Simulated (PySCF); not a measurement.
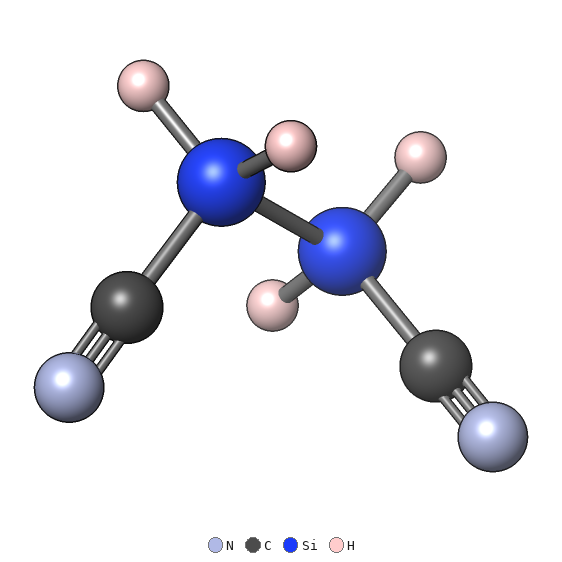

Multiple sticks mark multiple bonds (one Kekulé form).

Describe the molecule.

Formula C₂H₄N₂Si₂. As SMILES it reads `N#C[SiH2][SiH2]C#N`. It has no ring. Among its groups: nitrile, Si–H bond. This geometry has C2 symmetry. Coordination: 2 C linear; 2 Si tetrahedral.

More results for the same structure follow; atom numbers are the same in all pictures, views and colours differ. The geometry was computed by an optimisation with PBE0-D3(BJ)/def2-SVP. No frequency run is at hand to confirm it as a minimum.

## Geometry

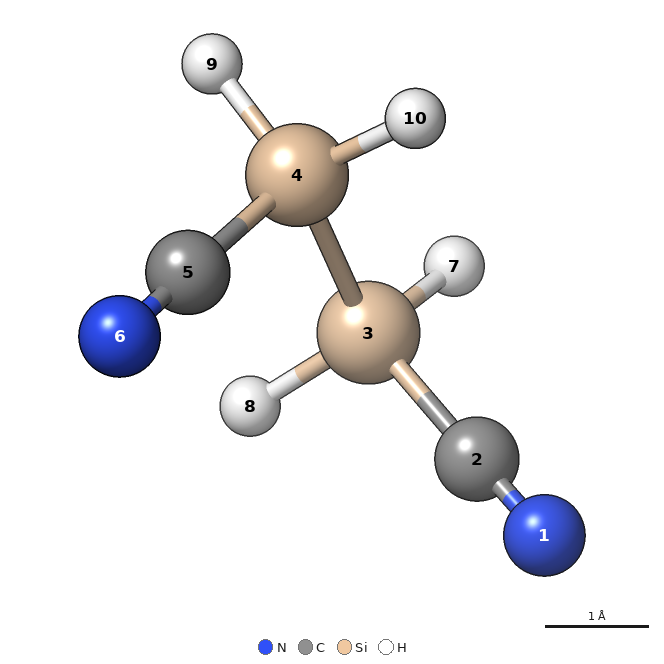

The atoms are numbered. No frequency run is at hand to confirm it as a minimum.

List the bonds and their lengths.

```csv
bond,length (Å),order
N1–C2,1.160,triple
C2–Si3,1.855,single
Si3–Si4,2.348,single
Si3–H7,1.489,single
Si3–H8,1.488,single
Si4–C5,1.854,single
Si4–H9,1.489,single
Si4–H10,1.488,single
C5–N6,1.160,triple
```

## Electronic properties

No frequency run is at hand to confirm it as a minimum. Method: mPW1PW91/pcSseg-2, gas phase (PySCF 2.14.0).

What does the calculation give?

- dipole moment: 5.53 D
- HOMO energy (Kohn–Sham orbital): −9.27 eV
- LUMO energy (Kohn–Sham orbital): −1.43 eV
- HOMO–LUMO gap: 7.84 eV

## Charges

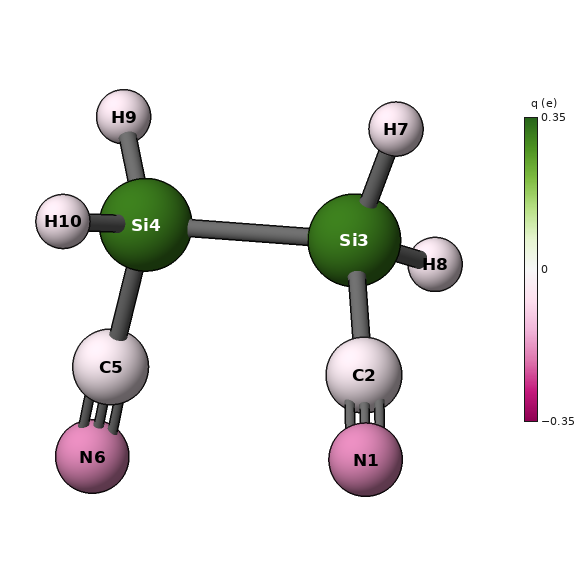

Atoms are coloured by their Hirshfeld charges. No frequency run is at hand to confirm it as a minimum. Level of theory: PBE0/IGLO-III, gas phase (PySCF 2.14.0).

Give the Hirshfeld charges atom by atom.

```json
{"atom": "N1", "value (e)": "−0.19"}
{"atom": "C2", "value (e)": "−0.04"}
{"atom": "Si3", "value (e)": "0.31"}
{"atom": "Si4", "value (e)": "0.31"}
{"atom": "C5", "value (e)": "−0.04"}
{"atom": "N6", "value (e)": "−0.19"}
{"atom": "H7", "value (e)": "−0.05"}
{"atom": "H8", "value (e)": "−0.04"}
{"atom": "H9", "value (e)": "−0.05"}
{"atom": "H10", "value (e)": "−0.04"}
```

## Excitation

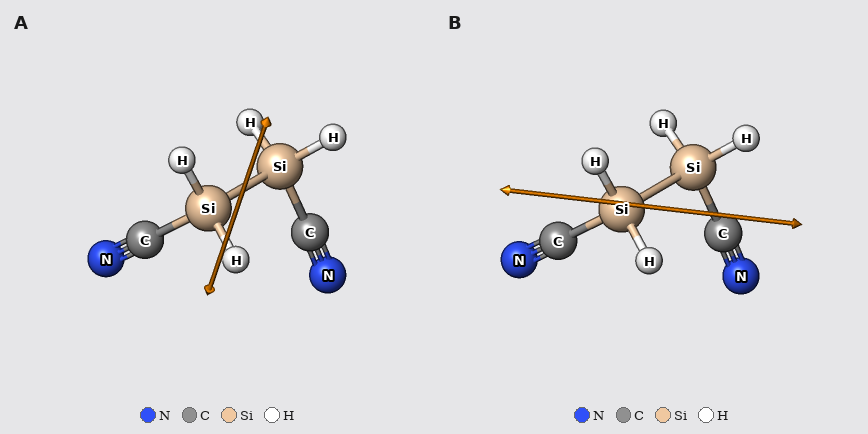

The double arrows show the directions of two transition dipoles from the ground state (lengths mean nothing). No frequency run is at hand to confirm it as a minimum. Properties computed with TDDFT PBE/def2-SVPD, vertical, gas phase, core orbitals frozen in the response (PySCF 2.14.0).

One belongs to singlet state 1 and one to singlet state 2. Which is which?

Answer. A: state 1, 6.03 eV (206 nm), oscillator strength 0.020, mainly HOMO → LUMO+1 (weight 0.85).
B: state 2, 6.09 eV (203 nm), oscillator strength 0.062, mainly HOMO → LUMO (weight 0.76).

Wall time of the runs with 10 atoms in the input: mPW1PW91/pcSseg-2 NMR shielding, 36 s; PBE0/IGLO-III NMR shielding, 41 s; PBE0-D3(BJ)/def2-SVP geometry optimisation, 77 s; TDDFT PBE/def2-SVPD, 2.5 min. They ran on one thread of Arm Neoverse V1. Each time covers all that its run computed. The hosts were shared with other jobs.
